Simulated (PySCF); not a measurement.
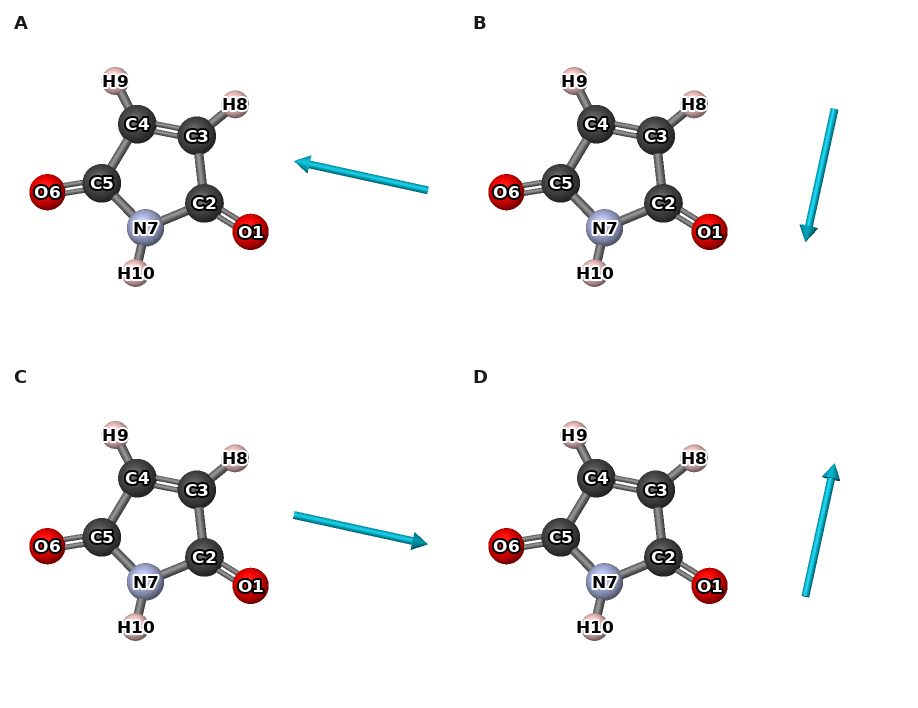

The same molecule four times, each with an arrow. Computed geometry: GFN2-xTB optimisation. No frequency run is at hand to confirm it as a minimum. Method: B3LYP/def2-SVPD, gas phase (PySCF 2.14.0).

Question: Which arrow points along the dipole moment, from the negative to the positive end?

Answer: D. The dipole moment is 1.72 D; it points from the side of H10 to the side of H8, H9 (the outermost atoms at the two ends).

Timing: the TDDFT B3LYP/def2-SVPD run behind this (10 atoms in its input) needed 16 s (wall time) on one thread (processor not recorded).
